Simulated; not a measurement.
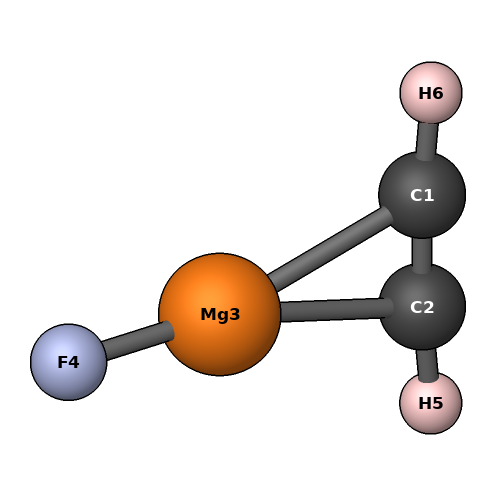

The questions are on Mulliken charges. The species has charge +1 and is a spin singlet. Computed geometry: PBE0-D4/def2-TZVP optimisation. No frequency run is at hand to confirm it as a minimum. Method: RKS PBE0-D4/def2-TZVP.

List the Mulliken charges.

| atom | value (e) |
| --- | --- |
| C1 | −0.10 |
| C2 | −0.10 |
| Mg3 | 1.12 |
| F4 | −0.50 |
| H5 | 0.29 |
| H6 | 0.29 |

Mulliken values depend strongly on the basis set and can even reverse the polarity of a bond.

The PBE0-D4/def2-TZVP run behind this (6 atoms in its input) took 13 s of wall time on 2 threads of Arm Neoverse V2. The host was shared, and the program was a development build.
